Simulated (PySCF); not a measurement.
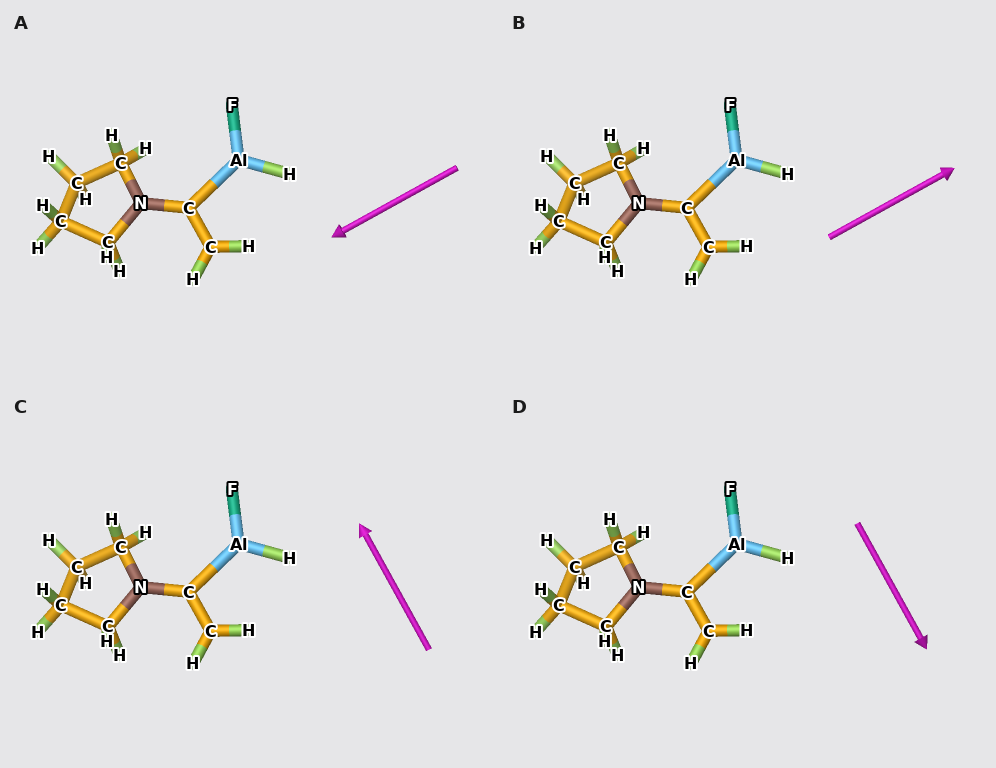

The same molecule four times, each with an arrow. The geometry was computed by an optimisation with GFN2-xTB. No frequency run is at hand to confirm it as a minimum. Properties computed with PBE0/pcSseg-1, gas phase (PySCF 2.14.0).

> Which arrow points along the dipole moment, from the negative to the positive end?

A. The dipole moment is 2.68 D.

The geometry is semi-empirical. Around Al such bond lengths and angles can be off by a tenth of an ångström or more and by several degrees, and values that hang on the shape move with them.

The PBE0/pcSseg-1 NMR shielding run behind this (20 atoms in its input) took 97 s (wall time) on one thread of AMD EPYC, with a peak memory of 1 GiB. The host was shared with other jobs, which can slow a run.
